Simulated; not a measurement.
# InNH$_{2}$: geometry relaxation

The run: geometry relaxation of InNH$_{2}$. Method and program: wB97X-V/def2-SVP, RKS, core potentials def2-SVP.

Figures and captions count atoms from 1; the log counts them from 0 in places.

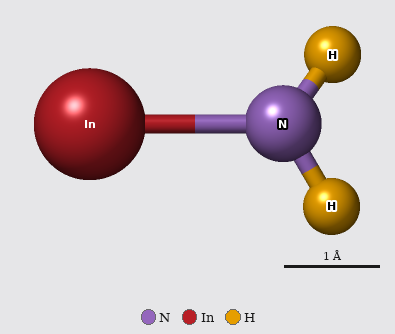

Fig. 1: The starting structure (ball-and-stick view, seen at a tilt). Sticks mark near contacts. Bond lengths as drawn: H–N 1.01 Å and In–N 2.04 Å.

Key numbers:

```tsv
quantity	value
outcome	converged
total energy	−246.008726 hartree
basis functions	50
largest force	0.002 eV/Å
SCF solution under orbital rotations	stable
dipole moment	0.54 D
hardware	1 thread of Arm Neoverse V1, 24 GiB of memory available, shared host
wall time	27 s
peak memory	0.14 GiB
```

Input file:
```yaml
crystal:
  periodic: [false, false, false]
  atoms:
    - {symbol: "N", position_ang: [-0.299400, -0.736500, 0.264700]}
    - {symbol: In, position_ang: [0.846600, 0.946400, 0.296000]}
    - {symbol: H, position_ang: [-0.846800, -0.960800, -0.554700]}
    - {symbol: H, position_ang: [0.017600, -1.585600, 0.707600]}
basis:
  gaussian: {orbitals: def2-SVP}
hamiltonian: {xc: {name: wB97X-V}}
relax: {}
```

Launch command:
```bash
dft run input.yaml --threads 1 --pin off --max-ram 3480MiB --events-out events.jsonl --progress --plain --runs-dir runs
```

Log:
```
The last accepted step is kept in runs//last_step.txt (removed where the run ends without a failure and the disk answers)
Functional definition: wB97X-V
  name "wB97X-V"
  parameter omega = 0.3/bohr
  parameter cx = 0.167
  parameter cx1 = 0.603
  parameter cx2 = 1.194
  parameter css0 = 0.556
  parameter css1 = -0.257
  parameter cos0 = 1.219
  parameter cos1 = -1.850
  parameter b = 6.0
  parameter c = 0.01
  exchange = spin_sum(e_x_unif_sr(omega)*poly(b97_u_x, 1 - cx, cx1, cx2)) + cx*exact_x_sr(omega) + exact_x_lr(omega)
  correlation = spin_sum(e_c_pw_same_spin*poly(b97_u_same, css0, css1))
      + integral(e_c_pw_opposite_spin*poly(b97_u_opposite, cos0, cos1)) + vv10(b, c)
640 factors; integrals over basis functions are off by at most 2.6e-4 eV
172 factors; integrals over basis functions are off by at most 3.2e-6 eV
mean field evaluation 1: about -6688.5446 eV, gradient 5.0e1 eV
mean field evaluation 2: about -6683.5817 eV, gradient 6.7e1 eV
mean field evaluation 4: about -6694.1768 eV, gradient 6.8e-1 eV
mean field evaluation 8: about -6694.1798 eV, gradient 2.7e-2 eV
mean field -6694.17983265 eV, -246.0065713719 hartree, gradient 5.5e-5 eV, S^2 0.000000; 0 other end points of the search recorded, 0 dependent functions left out
the calculation of the forces begins
reference -6694.17983110 eV, -246.0065713148 hartree; 15, 15 occupied and 35, 35 virtual orbitals, 640 factors
relax step   1: F+E_penalty+E_count = -6694.17983265 eV  Δ(F+E_penalty+E_count) = +0.000e0 eV  max|allowed force component| = 7.582e-1 eV/Å  Δτ_max = 0.0000 Å  (24 SCF iters, accepted)
these checks for a lower state are left out or cut short: starts, cluster_reference, orbital_swaps, neighbouring_geometries, increment
640 factors; integrals over basis functions are off by at most 3.2e-4 eV
172 factors; integrals over basis functions are off by at most 3.3e-6 eV
mean field evaluation 16: about -6694.1297 eV, gradient 7.7e0 eV
mean field -6694.23027769 eV, -246.0084251929 hartree, gradient 1.3e-5 eV, S^2 0.000000; 0 other end points of the search recorded, 0 dependent functions left out
the calculation of the forces begins
reference -6694.23027614 eV, -246.0084251359 hartree; 15, 15 occupied and 35, 35 virtual orbitals, 640 factors
relax step   2: F+E_penalty+E_count = -6694.23027769 eV  Δ(F+E_penalty+E_count) = -5.045e-2 eV  max|allowed force component| = 2.397e-1 eV/Å  Δτ_max = 0.0821 Å  (29 SCF iters, accepted)
these checks for a lower state are left out or cut short: starts, cluster_reference, orbital_swaps, neighbouring_geometries, increment
640 factors; integrals over basis functions are off by at most 3.7e-4 eV
172 factors; integrals over basis functions are off by at most 3.3e-6 eV
mean field -6694.22118485 eV, -246.0080910370 hartree, gradient 6.7e-6 eV, S^2 0.000000; 0 other end points of the search recorded, 0 dependent functions left out
the calculation of the forces begins
reference -6694.22118329 eV, -246.0080909800 hartree; 15, 15 occupied and 35, 35 virtual orbitals, 640 factors
relax step   3: F+E_penalty+E_count = -6694.22118485 eV  Δ(F+E_penalty+E_count) = +9.093e-3 eV  max|allowed force component| = 6.557e-1 eV/Å  Δτ_max = 0.1301 Å  (29 SCF iters, rejected (line search))
these checks for a lower state are left out or cut short: starts, cluster_reference, orbital_swaps, neighbouring_geometries, increment
640 factors; integrals over basis functions are off by at most 3.2e-4 eV
172 factors; integrals over basis functions are off by at most 3.3e-6 eV
mean field evaluation 32: about -6694.2381 eV, gradient 6.7e-2 eV
mean field -6694.23816368 eV, -246.0087149975 hartree, gradient 1.8e-5 eV, S^2 0.000000; 0 other end points of the search recorded, 0 dependent functions left out
the calculation of the forces begins
reference -6694.23816212 eV, -246.0087149405 hartree; 15, 15 occupied and 35, 35 virtual orbitals, 640 factors
relax step   4: F+E_penalty+E_count = -6694.23816368 eV  Δ(F+E_penalty+E_count) = -7.886e-3 eV  max|allowed force component| = 5.147e-2 eV/Å  Δτ_max = 0.0650 Å  (28 SCF iters, accepted)
these checks for a lower state are left out or cut short: starts, cluster_reference, orbital_swaps, neighbouring_geometries, increment
640 factors; integrals over basis functions are off by at most 3.2e-4 eV
172 factors; integrals over basis functions are off by at most 3.3e-6 eV
mean field -6694.23846311 eV, -246.0087260013 hartree, gradient 1.3e-5 eV, S^2 0.000000; 0 other end points of the search recorded, 0 dependent functions left out
the calculation of the forces begins
reference -6694.23846155 eV, -246.0087259443 hartree; 15, 15 occupied and 35, 35 virtual orbitals, 640 factors
relax step   5: F+E_penalty+E_count = -6694.23846311 eV  Δ(F+E_penalty+E_count) = -2.994e-4 eV  max|allowed force component| = 2.143e-3 eV/Å  Δτ_max = 0.0146 Å  (25 SCF iters, accepted)
```

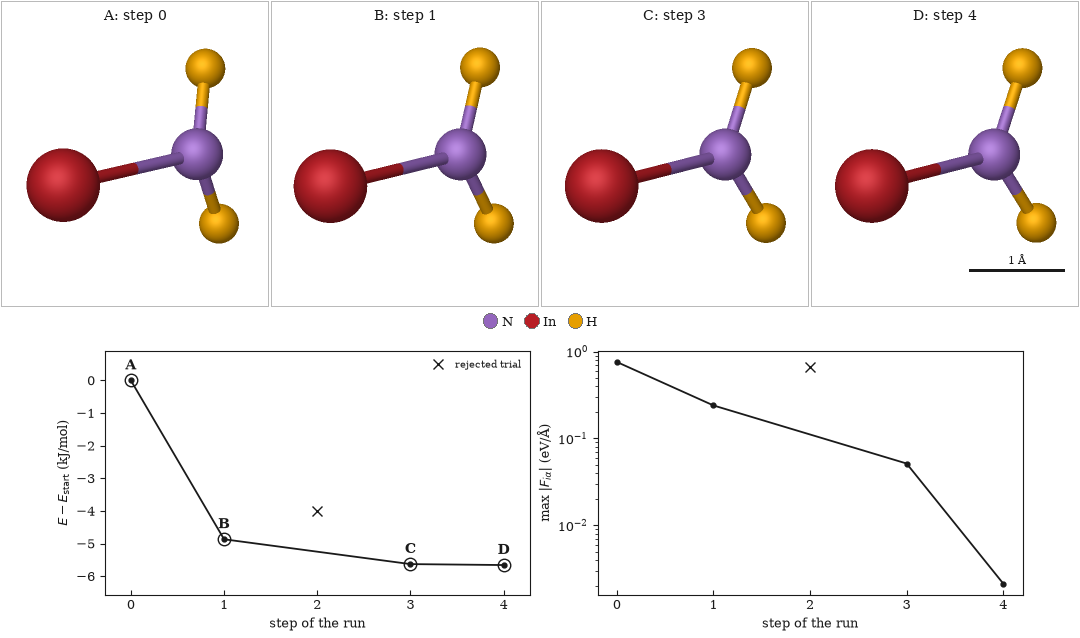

Fig. 2: Frames of the relaxation (ball-and-stick view, seen at a tilt) above the curves, on which the letters mark them (the first geometry is step 0 here and step 1 in the log).

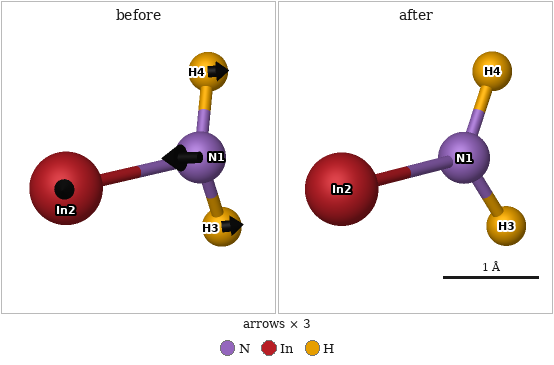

Fig. 3: Before (left) and after (right) the relaxation, at one scale (ball-and-stick view, seen at a tilt). The black arrows give the displacements, magnified 3 times. Over 4 geometry steps the energy falls by 5.66 kJ/mol. Largest force component: 0.76 eV/Å at the start, 0.0021 eV/Å at the end. The line search rejected the trial step at point 2 (counted from 0) and went back. N1 moves most after the best rigid fit: 0.16 Å. By element the largest moves are N 0.16 Å, H 0.08 Å, In 0.08 Å. Among the contacts that change: N1–In2 2.036 → 2.077 Å, N1–H3 1.011 → 1.019 Å. Among the angles that change: In2–N1–H3 120.0° → 126.0°, In2–N1–H4 120.8° → 126.0°. (Atoms are counted from 1 in the order of the input.)

```
640 factors; integrals over basis functions are off by at most 3.2e-4 eV
172 factors; integrals over basis functions are off by at most 3.3e-6 eV
mean field -6694.23846311 eV, -246.0087260013 hartree, gradient 1.3e-5 eV, S^2 0.000000; 1 other end points of the search recorded, 0 dependent functions left out
the calculation of the forces begins
reference -6694.23846155 eV, -246.0087259443 hartree; 15, 15 occupied and 35, 35 virtual orbitals, 640 factors
Total energy: -6694.23846155 eV, -246.0087259443 hartree
Atom 0 at    -0.180809    -0.773331     0.161335 Å, force     0.002143     0.000632     0.000733 eV/Å
Atom 1 at     0.858572     1.017148     0.325745 Å, force    -0.000290    -0.000225     0.000086 eV/Å
Atom 2 at    -0.912849    -0.980941    -0.517088 Å, force    -0.000424    -0.001199     0.000660 eV/Å
Atom 3 at    -0.046914    -1.599377     0.743609 Å, force    -0.001429     0.000792    -0.001479 eV/Å
Dipole moment:    -0.055913    -0.097349    -0.009346 e Å
```

Trajectory as extended XYZ (Å, eV, eV/Å), 5 frames, from step=1 to step=5:
```
4
Properties=species:S:1:pos:R:3:forces:R:3 step=1 energy=-6694.17983
N    -0.2994   -0.7365    0.2647   -0.0725   0.0601  -0.0136
In    0.8466    0.9464    0.2960    0.4436   0.7582   0.0707
H    -0.8468   -0.9608   -0.5547   -0.3326  -0.2826  -0.2389
H     0.0176   -1.5856    0.7076   -0.0384  -0.5357   0.1819
4
Properties=species:S:1:pos:R:3:forces:R:3 step=2 energy=-6694.23028
N    -0.2379   -0.7530    0.2129    0.0545  -0.1037  -0.1207
In    0.8705    1.0134    0.3135   -0.0859  -0.1070   0.0105
H    -0.8928   -0.9849   -0.5418    0.1424   0.0187   0.2397
H    -0.0218   -1.6120    0.7290   -0.1110   0.1920  -0.1296
4
Properties=species:S:1:pos:R:3:forces:R:3 step=3 energy=-6694.22119 accepted=F
N    -0.1421   -0.7841    0.1306   -0.5304  -0.6557   0.0338
In    0.8590    1.0365    0.3338   -0.0726  -0.1514  -0.0225
H    -0.9341   -0.9827   -0.5091    0.5738   0.2080   0.3913
H    -0.0647   -1.6062    0.7583    0.0291   0.5991  -0.4026
4
Properties=species:S:1:pos:R:3:forces:R:3 step=4 energy=-6694.23816
N    -0.1909   -0.7686    0.1708   -0.0115  -0.0515  -0.0192
In    0.8605    1.0160    0.3236   -0.0028   0.0017   0.0032
H    -0.9095   -0.9819   -0.5220    0.0363   0.0040   0.0506
H    -0.0421   -1.6020    0.7411   -0.0221   0.0458  -0.0346
4
Properties=species:S:1:pos:R:3:forces:R:3 step=5 energy=-6694.23846
N    -0.1808   -0.7733    0.1613    0.0021   0.0006   0.0007
In    0.8586    1.0171    0.3257   -0.0003  -0.0002   0.0001
H    -0.9128   -0.9809   -0.5171   -0.0004  -0.0012   0.0007
H    -0.0469   -1.5994    0.7436   -0.0014   0.0008  -0.0015
```

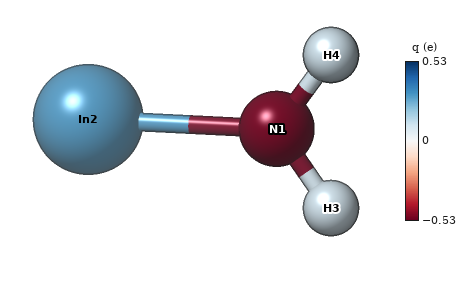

Fig. 4: Mulliken charges, as the colour of each atom (ball-and-stick view, seen at a tilt; atoms are numbered from 1 in the order of the input). By element: N −0.51, In +0.31 and H +0.10 e.
